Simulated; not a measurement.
## Molecular dynamics of GaH2SOF (part 1 of 5)

- system: GaH2SOF
- method: RKS r2SCAN/def2-SVP

It belongs to a series of runs on one base structure; here: dynamics from the highest image of the converged band. Figures and captions count atoms from 1; the log counts them from 0 in places.

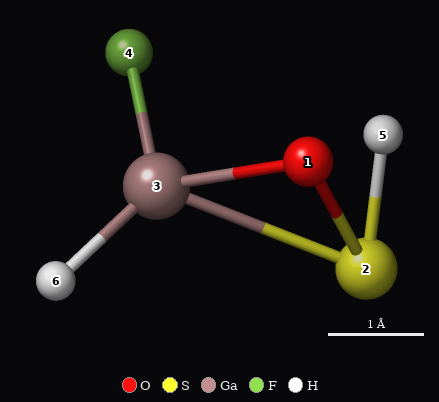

*The input geometry (ball-and-stick view, seen at a tilt; atoms are numbered from 1 in the order of the input). Sticks mark near contacts.*

Bond lengths as drawn: F–Ga 1.75 Å, Ga–H 1.53 Å, Ga–O 1.91 Å, Ga–S 2.41 Å, H–S 1.45 Å and O–S 1.90 Å.

Key numbers

```json
{"quantity": "outcome", "value": "finished"}
{"quantity": "mean temperature over the second half", "value": "1559 K"}
{"quantity": "trajectory", "value": "200 steps, 100 fs"}
{"quantity": "ensemble", "value": "nve"}
{"quantity": "temperature in the input", "value": "100.0 K"}
{"quantity": "time step", "value": "0.5 fs"}
{"quantity": "potential energy (last step)", "value": "−67993.3638 eV"}
{"quantity": "mean-field energy (last step)", "value": "−67993.3638 eV"}
{"quantity": "largest force (length of the vector) (last step)", "value": "0.817 eV/Å"}
{"quantity": "hardware", "value": "2 threads of Arm Neoverse V1, 24 GiB of memory available, shared host"}
{"quantity": "wall time", "value": "9.6 min (CPU time 19 min)"}
{"quantity": "peak memory", "value": "0.14 GiB"}
```

Remarks

So short a trajectory is not equilibrated.

Input file
```yaml
crystal:
  periodic: [false, false, false]
  atoms:
    - { symbol: O, position_ang: [0.776034, 0.451831, -0.936132] }
    - { symbol: S, position_ang: [-1.066772, 0.206968, -1.341015] }
    - { symbol: Ga, position_ang: [0.17555, -0.533298, 0.583442] }
    - { symbol: F, position_ang: [-0.076402, 0.561261, 1.92472] }
    - { symbol: H, position_ang: [-0.272475, 1.349411, -0.91683] }
    - { symbol: H, position_ang: [0.464066, -2.036184, 0.685816] }
basis:
  gaussian: { orbitals: def2-SVP }
hamiltonian:
  xc: r2scan
md:
  timestep: 0.5
  n_steps: 200
  ensemble: nve
  temperature: 100.0
  initial_velocities: maxwell_boltzmann
  seed: 9158
```

Command:
```bash
dft run input.yaml --threads 2 --pin off --max-ram 3072MiB --backend cpu --events-out ev --progress --plain --runs-dir out
```

Output
```
Engine: dft, aarch64-unknown-linux-gnu
Functional definition: r2SCAN
  parameter k0 = 0.174
  parameter k1 = 0.065
  parameter a1 = 4.9479
  exchange = r2scan_x(k0 = k0, k1 = k1, a1 = a1)
  correlation = r2scan_c
967 factors; their error is unknown
mean field evaluation 1: about -67984.8713 eV, gradient 6.4e1 eV
mean field evaluation 2: about -67913.8051 eV, gradient 1.8e2 eV
mean field evaluation 4: about -67990.5562 eV, gradient 2.8e1 eV
mean field evaluation 8: about -67992.1701 eV, gradient 9.8e-2 eV
mean field evaluation 16: about -67992.1155 eV, gradient 1.3e-5 eV
mean field -67992.11553405 eV, -2498.6641591652 hartree, gradient 1.3e-5 eV, S^2 0.000000; 0 other end points of the search recorded, 0 dependent functions left out
the calculation of the forces begins
reference -67992.11554487 eV, -2498.6641595629 hartree; 33, 33 occupied and 55, 55 virtual orbitals, 967 factors
md step     0: t =     0.00 fs  T =   100.0 K  F+E_penalty+E_count = -67992.11553405 eV  E_kin = 0.051704 eV  conserved = -67992.06383005 eV  (28 SCF iters)
these checks for a lower state are left out or cut short: starts, cluster_reference, orbital_swaps, neighbouring_geometries, increment
967 factors; their error is unknown
mean field -67992.11439646 eV, -2498.6641173595 hartree, gradient 2.7e-5 eV, S^2 0.000000; 0 other end points of the search recorded, 0 dependent functions left out
the calculation of the forces begins
reference -67992.11440728 eV, -2498.6641177571 hartree; 33, 33 occupied and 55, 55 virtual orbitals, 967 factors
md step     1: t =     0.50 fs  T =    97.8 K  F+E_penalty+E_count = -67992.11439646 eV  E_kin = 0.050575 eV  conserved = -67992.06382099 eV  (31 SCF iters)
[... from here on the SCF iterations and repeated set-up lines of each step are left out, up to the last step ...]
md step     2: t =     1.00 fs  T =    91.6 K  F+E_penalty+E_count = -67992.11114960 eV  E_kin = 0.047360 eV  conserved = -67992.06378920 eV  (32 SCF iters)
md step     3: t =     1.50 fs  T =    82.3 K  F+E_penalty+E_count = -67992.10630679 eV  E_kin = 0.042568 eV  conserved = -67992.06373921 eV  (32 SCF iters)
md step     4: t =     2.00 fs  T =    71.5 K  F+E_penalty+E_count = -67992.10066582 eV  E_kin = 0.036986 eV  conserved = -67992.06367933 eV  (32 SCF iters)
md step     5: t =     2.50 fs  T =    61.0 K  F+E_penalty+E_count = -67992.09517593 eV  E_kin = 0.031555 eV  conserved = -67992.06362065 eV  (32 SCF iters)
md step     6: t =     3.00 fs  T =    52.6 K  F+E_penalty+E_count = -67992.09076515 eV  E_kin = 0.027191 eV  conserved = -67992.06357454 eV  (32 SCF iters)
md step     7: t =     3.50 fs  T =    47.6 K  F+E_penalty+E_count = -67992.08816331 eV  E_kin = 0.024614 eV  conserved = -67992.06354976 eV  (25 SCF iters)
md step     8: t =     4.00 fs  T =    46.8 K  F+E_penalty+E_count = -67992.08776208 eV  E_kin = 0.024211 eV  conserved = -67992.06355091 eV  (25 SCF iters)
md step     9: t =     4.50 fs  T =    50.2 K  F+E_penalty+E_count = -67992.08954471 eV  E_kin = 0.025968 eV  conserved = -67992.06357677 eV  (31 SCF iters)
md step    10: t =     5.00 fs  T =    57.0 K  F+E_penalty+E_count = -67992.09310432 eV  E_kin = 0.029483 eV  conserved = -67992.06362093 eV  (31 SCF iters)
md step    11: t =     5.50 fs  T =    65.9 K  F+E_penalty+E_count = -67992.09774291 eV  E_kin = 0.034070 eV  conserved = -67992.06367339 eV  (31 SCF iters)
md step    12: t =     6.00 fs  T =    75.2 K  F+E_penalty+E_count = -67992.10262477 eV  E_kin = 0.038901 eV  conserved = -67992.06372371 eV  (31 SCF iters)
md step    13: t =     6.50 fs  T =    83.5 K  F+E_penalty+E_count = -67992.10694419 eV  E_kin = 0.043182 eV  conserved = -67992.06376240 eV  (31 SCF iters)
md step    14: t =     7.00 fs  T =    89.5 K  F+E_penalty+E_count = -67992.11007486 eV  E_kin = 0.046292 eV  conserved = -67992.06378289 eV  (31 SCF iters)
md step    15: t =     7.50 fs  T =    92.6 K  F+E_penalty+E_count = -67992.11167545 eV  E_kin = 0.047893 eV  conserved = -67992.06378204 eV  (31 SCF iters)
md step    16: t =     8.00 fs  T =    92.8 K  F+E_penalty+E_count = -67992.11174256 eV  E_kin = 0.047983 eV  conserved = -67992.06375997 eV  (30 SCF iters)
md step    17: t =     8.50 fs  T =    90.7 K  F+E_penalty+E_count = -67992.11061347 eV  E_kin = 0.046895 eV  conserved = -67992.06371882 eV  (30 SCF iters)
md step    18: t =     9.00 fs  T =    87.6 K  F+E_penalty+E_count = -67992.10893183 eV  E_kin = 0.045269 eV  conserved = -67992.06366292 eV  (29 SCF iters)
md step    19: t =     9.50 fs  T =    85.1 K  F+E_penalty+E_count = -67992.10758456 eV  E_kin = 0.043988 eV  conserved = -67992.06359622 eV  (30 SCF iters)
md step    20: t =    10.00 fs  T =    85.3 K  F+E_penalty+E_count = -67992.10762932 eV  E_kin = 0.044106 eV  conserved = -67992.06352371 eV  (30 SCF iters)
md step    21: t =    10.50 fs  T =    90.5 K  F+E_penalty+E_count = -67992.11021661 eV  E_kin = 0.046767 eV  conserved = -67992.06344988 eV  (31 SCF iters)
md step    22: t =    11.00 fs  T =   102.8 K  F+E_penalty+E_count = -67992.11652142 eV  E_kin = 0.053144 eV  conserved = -67992.06337762 eV  (31 SCF iters)
md step    23: t =    11.50 fs  T =   124.5 K  F+E_penalty+E_count = -67992.12769610 eV  E_kin = 0.064388 eV  conserved = -67992.06330813 eV  (31 SCF iters)
md step    24: t =    12.00 fs  T =   157.8 K  F+E_penalty+E_count = -67992.14485287 eV  E_kin = 0.081612 eV  conserved = -67992.06324077 eV  (31 SCF iters)
md step    25: t =    12.50 fs  T =   204.8 K  F+E_penalty+E_count = -67992.16907973 eV  E_kin = 0.105907 eV  conserved = -67992.06317312 eV  (30 SCF iters)
md step    26: t =    13.00 fs  T =   267.6 K  F+E_penalty+E_count = -67992.20148404 eV  E_kin = 0.138378 eV  conserved = -67992.06310562 eV  (30 SCF iters)
md step    27: t =    13.50 fs  T =   348.5 K  F+E_penalty+E_count = -67992.24321773 eV  E_kin = 0.180173 eV  conserved = -67992.06304478 eV  (30 SCF iters)
md step    28: t =    14.00 fs  T =   449.5 K  F+E_penalty+E_count = -67992.29540670 eV  E_kin = 0.232389 eV  conserved = -67992.06301729 eV  (30 SCF iters)
md step    29: t =    14.50 fs  T =   572.0 K  F+E_penalty+E_count = -67992.35881636 eV  E_kin = 0.295731 eV  conserved = -67992.06308514 eV  (30 SCF iters)
md step    30: t =    15.00 fs  T =   715.0 K  F+E_penalty+E_count = -67992.43303935 eV  E_kin = 0.369678 eV  conserved = -67992.06336158 eV  (30 SCF iters)
md step    31: t =    15.50 fs  T =   872.3 K  F+E_penalty+E_count = -67992.51502114 eV  E_kin = 0.451020 eV  conserved = -67992.06400139 eV  (29 SCF iters)
md step    32: t =    16.00 fs  T =  1029.1 K  F+E_penalty+E_count = -67992.59718012 eV  E_kin = 0.532091 eV  conserved = -67992.06508917 eV  (29 SCF iters)
md step    33: t =    16.50 fs  T =  1161.6 K  F+E_penalty+E_count = -67992.66690642 eV  E_kin = 0.600591 eV  conserved = -67992.06631579 eV  (29 SCF iters)
md step    34: t =    17.00 fs  T =  1247.9 K  F+E_penalty+E_count = -67992.71182201 eV  E_kin = 0.645194 eV  conserved = -67992.06662816 eV  (30 SCF iters)
md step    35: t =    17.50 fs  T =  1295.7 K  F+E_penalty+E_count = -67992.73462940 eV  E_kin = 0.669920 eV  conserved = -67992.06470973 eV  (30 SCF iters)
md step    36: t =    18.00 fs  T =  1368.0 K  F+E_penalty+E_count = -67992.76857341 eV  E_kin = 0.707324 eV  conserved = -67992.06124946 eV  (26 SCF iters)
md step    37: t =    18.50 fs  T =  1553.4 K  F+E_penalty+E_count = -67992.86337753 eV  E_kin = 0.803185 eV  conserved = -67992.06019266 eV  (27 SCF iters)
md step    38: t =    19.00 fs  T =  1871.7 K  F+E_penalty+E_count = -67993.03172235 eV  E_kin = 0.967738 eV  conserved = -67992.06398401 eV  (29 SCF iters)
md step    39: t =    19.50 fs  T =  2225.5 K  F+E_penalty+E_count = -67993.21991101 eV  E_kin = 1.150656 eV  conserved = -67992.06925464 eV  (30 SCF iters)
md step    40: t =    20.00 fs  T =  2478.5 K  F+E_penalty+E_count = -67993.35316469 eV  E_kin = 1.281459 eV  conserved = -67992.07170547 eV  (30 SCF iters)
md step    41: t =    20.50 fs  T =  2560.1 K  F+E_penalty+E_count = -67993.39456871 eV  E_kin = 1.323680 eV  conserved = -67992.07088918 eV  (30 SCF iters)
md step    42: t =    21.00 fs  T =  2486.7 K  F+E_penalty+E_count = -67993.35430813 eV  E_kin = 1.285703 eV  conserved = -67992.06860486 eV  (30 SCF iters)
md step    43: t =    21.50 fs  T =  2319.6 K  F+E_penalty+E_count = -67993.26568451 eV  E_kin = 1.199328 eV  conserved = -67992.06635675 eV  (30 SCF iters)
md step    44: t =    22.00 fs  T =  2123.9 K  F+E_penalty+E_count = -67993.16286566 eV  E_kin = 1.098130 eV  conserved = -67992.06473559 eV  (30 SCF iters)
md step    45: t =    22.50 fs  T =  1948.5 K  F+E_penalty+E_count = -67993.07120622 eV  E_kin = 1.007430 eV  conserved = -67992.06377643 eV  (30 SCF iters)
md step    46: t =    23.00 fs  T =  1823.4 K  F+E_penalty+E_count = -67993.00607765 eV  E_kin = 0.942754 eV  conserved = -67992.06332318 eV  (30 SCF iters)
md step    47: t =    23.50 fs  T =  1763.3 K  F+E_penalty+E_count = -67992.97490155 eV  E_kin = 0.911686 eV  conserved = -67992.06321598 eV  (30 SCF iters)
md step    48: t =    24.00 fs  T =  1771.8 K  F+E_penalty+E_count = -67992.97943916 eV  E_kin = 0.916072 eV  conserved = -67992.06336707 eV  (30 SCF iters)
md step    49: t =    24.50 fs  T =  1843.8 K  F+E_penalty+E_count = -67993.01709751 eV  E_kin = 0.953317 eV  conserved = -67992.06378038 eV  (27 SCF iters)
md step    50: t =    25.00 fs  T =  1965.7 K  F+E_penalty+E_count = -67993.08089400 eV  E_kin = 1.016347 eV  conserved = -67992.06454658 eV  (27 SCF iters)
md step    51: t =    25.50 fs  T =  2112.7 K  F+E_penalty+E_count = -67993.15817205 eV  E_kin = 1.092363 eV  conserved = -67992.06580885 eV  (27 SCF iters)
md step    52: t =    26.00 fs  T =  2245.5 K  F+E_penalty+E_count = -67993.22867529 eV  E_kin = 1.161026 eV  conserved = -67992.06764885 eV  (27 SCF iters)
md step    53: t =    26.50 fs  T =  2309.4 K  F+E_penalty+E_count = -67993.26386645 eV  E_kin = 1.194064 eV  conserved = -67992.06980202 eV  (27 SCF iters)
md step    54: t =    27.00 fs  T =  2244.8 K  F+E_penalty+E_count = -67993.23186801 eV  E_kin = 1.160667 eV  conserved = -67992.07120065 eV  (27 SCF iters)
md step    55: t =    27.50 fs  T =  2019.6 K  F+E_penalty+E_count = -67993.11416167 eV  E_kin = 1.044230 eV  conserved = -67992.06993121 eV  (27 SCF iters)
md step    56: t =    28.00 fs  T =  1677.7 K  F+E_penalty+E_count = -67992.93251186 eV  E_kin = 0.867456 eV  conserved = -67992.06505569 eV  (27 SCF iters)
md step    57: t =    28.50 fs  T =  1351.3 K  F+E_penalty+E_count = -67992.75846301 eV  E_kin = 0.698692 eV  conserved = -67992.05977094 eV  (27 SCF iters)
md step    58: t =    29.00 fs  T =  1173.5 K  F+E_penalty+E_count = -67992.66618145 eV  E_kin = 0.606732 eV  conserved = -67992.05944952 eV  (27 SCF iters)
md step    59: t =    29.50 fs  T =  1153.8 K  F+E_penalty+E_count = -67992.66049942 eV  E_kin = 0.596576 eV  conserved = -67992.06392304 eV  (28 SCF iters)
md step    60: t =    30.00 fs  T =  1180.2 K  F+E_penalty+E_count = -67992.67810709 eV  E_kin = 0.610203 eV  conserved = -67992.06790360 eV  (28 SCF iters)
md step    61: t =    30.50 fs  T =  1140.1 K  F+E_penalty+E_count = -67992.65807333 eV  E_kin = 0.589487 eV  conserved = -67992.06858643 eV  (28 SCF iters)
md step    62: t =    31.00 fs  T =  1001.7 K  F+E_penalty+E_count = -67992.58493195 eV  E_kin = 0.517935 eV  conserved = -67992.06699672 eV  (28 SCF iters)
md step    63: t =    31.50 fs  T =   800.0 K  F+E_penalty+E_count = -67992.47852677 eV  E_kin = 0.413625 eV  conserved = -67992.06490134 eV  (28 SCF iters)
md step    64: t =    32.00 fs  T =   591.5 K  F+E_penalty+E_count = -67992.36907595 eV  E_kin = 0.305847 eV  conserved = -67992.06322863 eV  (28 SCF iters)
md step    65: t =    32.50 fs  T =   425.4 K  F+E_penalty+E_count = -67992.28215854 eV  E_kin = 0.219966 eV  conserved = -67992.06219298 eV  (28 SCF iters)
md step    66: t =    33.00 fs  T =   333.6 K  F+E_penalty+E_count = -67992.23420787 eV  E_kin = 0.172471 eV  conserved = -67992.06173684 eV  (29 SCF iters)
md step    67: t =    33.50 fs  T =   330.4 K  F+E_penalty+E_count = -67992.23261822 eV  E_kin = 0.170821 eV  conserved = -67992.06179674 eV  (28 SCF iters)
md step    68: t =    34.00 fs  T =   413.9 K  F+E_penalty+E_count = -67992.27640266 eV  E_kin = 0.214003 eV  conserved = -67992.06239971 eV  (28 SCF iters)
md step    69: t =    34.50 fs  T =   565.1 K  F+E_penalty+E_count = -67992.35583787 eV  E_kin = 0.292189 eV  conserved = -67992.06364894 eV  (28 SCF iters)
md step    70: t =    35.00 fs  T =   746.1 K  F+E_penalty+E_count = -67992.45135373 eV  E_kin = 0.385771 eV  conserved = -67992.06558228 eV  (28 SCF iters)
md step    71: t =    35.50 fs  T =   901.6 K  F+E_penalty+E_count = -67992.53397192 eV  E_kin = 0.466148 eV  conserved = -67992.06782349 eV  (28 SCF iters)
md step    72: t =    36.00 fs  T =   973.6 K  F+E_penalty+E_count = -67992.57249986 eV  E_kin = 0.503409 eV  conserved = -67992.06909128 eV  (28 SCF iters)
md step    73: t =    36.50 fs  T =   940.4 K  F+E_penalty+E_count = -67992.55360283 eV  E_kin = 0.486222 eV  conserved = -67992.06738042 eV  (28 SCF iters)
md step    74: t =    37.00 fs  T =   863.7 K  F+E_penalty+E_count = -67992.50898038 eV  E_kin = 0.446586 eV  conserved = -67992.06239435 eV  (28 SCF iters)
md step    75: t =    37.50 fs  T =   880.4 K  F+E_penalty+E_count = -67992.51372759 eV  E_kin = 0.455207 eV  conserved = -67992.05852091 eV  (28 SCF iters)
md step    76: t =    38.00 fs  T =  1086.3 K  F+E_penalty+E_count = -67992.62239364 eV  E_kin = 0.561663 eV  conserved = -67992.06073066 eV  (27 SCF iters)
md step    77: t =    38.50 fs  T =  1425.3 K  F+E_penalty+E_count = -67992.80369670 eV  E_kin = 0.736944 eV  conserved = -67992.06675242 eV  (27 SCF iters)
md step    78: t =    39.00 fs  T =  1741.5 K  F+E_penalty+E_count = -67992.97110530 eV  E_kin = 0.900412 eV  conserved = -67992.07069330 eV  (27 SCF iters)
md step    79: t =    39.50 fs  T =  1920.4 K  F+E_penalty+E_count = -67993.06371726 eV  E_kin = 0.992930 eV  conserved = -67992.07078756 eV  (27 SCF iters)
md step    80: t =    40.00 fs  T =  1947.5 K  F+E_penalty+E_count = -67993.07572055 eV  E_kin = 1.006919 eV  conserved = -67992.06880118 eV  (29 SCF iters)
md step    81: t =    40.50 fs  T =  1872.0 K  F+E_penalty+E_count = -67993.03445809 eV  E_kin = 0.967891 eV  conserved = -67992.06656707 eV  (27 SCF iters)
md step    82: t =    41.00 fs  T =  1757.3 K  F+E_penalty+E_count = -67992.97346073 eV  E_kin = 0.908592 eV  conserved = -67992.06486845 eV  (27 SCF iters)
md step    83: t =    41.50 fs  T =  1654.9 K  F+E_penalty+E_count = -67992.91944691 eV  E_kin = 0.855647 eV  conserved = -67992.06379944 eV  (27 SCF iters)
md step    84: t =    42.00 fs  T =  1598.8 K  F+E_penalty+E_count = -67992.88987084 eV  E_kin = 0.826646 eV  conserved = -67992.06322513 eV  (27 SCF iters)
md step    85: t =    42.50 fs  T =  1608.1 K  F+E_penalty+E_count = -67992.89445505 eV  E_kin = 0.831446 eV  conserved = -67992.06300899 eV  (27 SCF iters)
md step    86: t =    43.00 fs  T =  1690.3 K  F+E_penalty+E_count = -67992.93706505 eV  E_kin = 0.873977 eV  conserved = -67992.06308828 eV  (27 SCF iters)
md step    87: t =    43.50 fs  T =  1843.4 K  F+E_penalty+E_count = -67993.01661629 eV  E_kin = 0.953132 eV  conserved = -67992.06348459 eV  (27 SCF iters)
md step    88: t =    44.00 fs  T =  2054.9 K  F+E_penalty+E_count = -67993.12676155 eV  E_kin = 1.062473 eV  conserved = -67992.06428807 eV  (27 SCF iters)
md step    89: t =    44.50 fs  T =  2299.6 K  F+E_penalty+E_count = -67993.25459168 eV  E_kin = 1.188984 eV  conserved = -67992.06560734 eV  (27 SCF iters)
md step    90: t =    45.00 fs  T =  2537.0 K  F+E_penalty+E_count = -67993.37916693 eV  E_kin = 1.311727 eV  conserved = -67992.06743975 eV  (28 SCF iters)
md step    91: t =    45.50 fs  T =  2712.5 K  F+E_penalty+E_count = -67993.47189527 eV  E_kin = 1.402474 eV  conserved = -67992.06942103 eV  (28 SCF iters)
md step    92: t =    46.00 fs  T =  2769.4 K  F+E_penalty+E_count = -67993.50244132 eV  E_kin = 1.431893 eV  conserved = -67992.07054817 eV  (31 SCF iters)
md step    93: t =    46.50 fs  T =  2677.1 K  F+E_penalty+E_count = -67993.45360313 eV  E_kin = 1.384162 eV  conserved = -67992.06944148 eV  (31 SCF iters)
md step    94: t =    47.00 fs  T =  2464.6 K  F+E_penalty+E_count = -67993.34021012 eV  E_kin = 1.274298 eV  conserved = -67992.06591221 eV  (30 SCF iters)
md step    95: t =    47.50 fs  T =  2219.7 K  F+E_penalty+E_count = -67993.21021134 eV  E_kin = 1.147685 eV  conserved = -67992.06252628 eV  (30 SCF iters)
md step    96: t =    48.00 fs  T =  2025.4 K  F+E_penalty+E_count = -67993.10959507 eV  E_kin = 1.047237 eV  conserved = -67992.06235809 eV  (30 SCF iters)
md step    97: t =    48.50 fs  T =  1890.1 K  F+E_penalty+E_count = -67993.04201392 eV  E_kin = 0.977267 eV  conserved = -67992.06474659 eV  (30 SCF iters)
md step    98: t =    49.00 fs  T =  1758.5 K  F+E_penalty+E_count = -67992.97579136 eV  E_kin = 0.909212 eV  conserved = -67992.06657940 eV  (30 SCF iters)
md step    99: t =    49.50 fs  T =  1581.3 K  F+E_penalty+E_count = -67992.88411497 eV  E_kin = 0.817619 eV  conserved = -67992.06649560 eV  (30 SCF iters)
md step   100: t =    50.00 fs  T =  1354.3 K  F+E_penalty+E_count = -67992.76547219 eV  E_kin = 0.700208 eV  conserved = -67992.06526461 eV  (30 SCF iters)
md step   101: t =    50.50 fs  T =  1105.0 K  F+E_penalty+E_count = -67992.63526879 eV  E_kin = 0.571307 eV  conserved = -67992.06396218 eV  (28 SCF iters)
md step   102: t =    51.00 fs  T =   866.6 K  F+E_penalty+E_count = -67992.51116812 eV  E_kin = 0.448079 eV  conserved = -67992.06308957 eV  (30 SCF iters)
md step   103: t =    51.50 fs  T =   662.9 K  F+E_penalty+E_count = -67992.40544580 eV  E_kin = 0.342770 eV  conserved = -67992.06267550 eV  (29 SCF iters)
md step   104: t =    52.00 fs  T =   505.7 K  F+E_penalty+E_count = -67992.32404752 eV  E_kin = 0.261475 eV  conserved = -67992.06257225 eV  (29 SCF iters)
md step   105: t =    52.50 fs  T =   398.1 K  F+E_penalty+E_count = -67992.26844572 eV  E_kin = 0.205818 eV  conserved = -67992.06262765 eV  (29 SCF iters)
md step   106: t =    53.00 fs  T =   338.5 K  F+E_penalty+E_count = -67992.23775536 eV  E_kin = 0.175017 eV  conserved = -67992.06273826 eV  (30 SCF iters)
md step   107: t =    53.50 fs  T =   323.7 K  F+E_penalty+E_count = -67992.23023522 eV  E_kin = 0.167387 eV  conserved = -67992.06284815 eV  (30 SCF iters)
md step   108: t =    54.00 fs  T =   350.4 K  F+E_penalty+E_count = -67992.24412309 eV  E_kin = 0.181185 eV  conserved = -67992.06293814 eV  (30 SCF iters)
```
